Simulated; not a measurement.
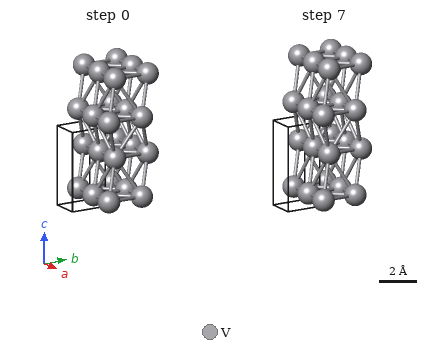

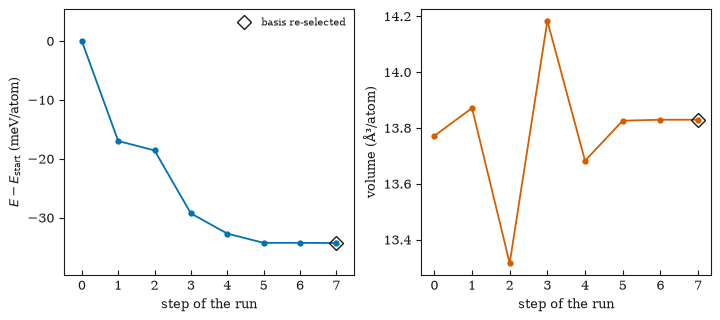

First and last geometry of a relaxation of crystalline V (built on the hcp type), with the history of the run. The picture is a ball-and-stick view of the cell of the calculation, repeated 3 × 2 × 2 with one cell outlined, seen slightly off an axis.

Level of theory: DFT PBE, scalar-relativistic, plane waves, PAW. Set-up: plane-wave cutoff 600 eV; k-point mesh 18 × 18 × 10; occupations gaussian; smearing width 0.05 eV; collinear spin; cell and atoms relaxed; force threshold 0.01 eV/Å; at most 60 steps.

Read the history and describe the run.

It converged. The atoms keep their places relative to the cell (all moves are under 0.005 Å). The drawn cell changes as follows: a = b 2.690 → 2.610 Å (−3.0 %), c 4.394 → 4.689 Å (+6.7 %); the volume changes by +0.4 %. Some distances before and after: V–V 2.691 → 2.787 Å, V–V 2.690 → 2.610 Å. The space group stays P6_3/mmc (No. 194). Over 6 accepted moves (7 points after the start) the energy falls by 34.3 meV per atom. All forces vanish by symmetry, so only the cell relaxes. Pressure: 1.11 GPa at the start and 0.00 GPa at the end. At 1 point the geometry stayed and the basis and grid were re-selected for the new cell (energy shift of less than 0.05 meV per atom at most each time). The program noted that the starting moments weren't kept.

```json
{"step": "0", "E − E(0), meV/atom": "0.00", "pressure, GPa": "1.11", "volume, Å³/atom": "13.772", "note": ""}
{"step": "1", "E − E(0), meV/atom": "-16.97", "pressure, GPa": "-0.38", "volume, Å³/atom": "13.872", "note": ""}
{"step": "2", "E − E(0), meV/atom": "-18.57", "pressure, GPa": "7.17", "volume, Å³/atom": "13.316", "note": ""}
{"step": "3", "E − E(0), meV/atom": "-29.26", "pressure, GPa": "-4.16", "volume, Å³/atom": "14.184", "note": ""}
{"step": "4", "E − E(0), meV/atom": "-32.69", "pressure, GPa": "1.90", "volume, Å³/atom": "13.683", "note": ""}
{"step": "5", "E − E(0), meV/atom": "-34.26", "pressure, GPa": "0.04", "volume, Å³/atom": "13.826", "note": ""}
{"step": "6", "E − E(0), meV/atom": "-34.26", "pressure, GPa": "0.00", "volume, Å³/atom": "13.830", "note": ""}
{"step": "7", "E − E(0), meV/atom": "-34.29", "pressure, GPa": "0.00", "volume, Å³/atom": "13.830", "note": "same geometry, new basis"}
```

Cost: the PBE cell relaxation behind this (2 atoms in its input) took 1.7 min on 2 threads (processor not recorded). The program was a development build.
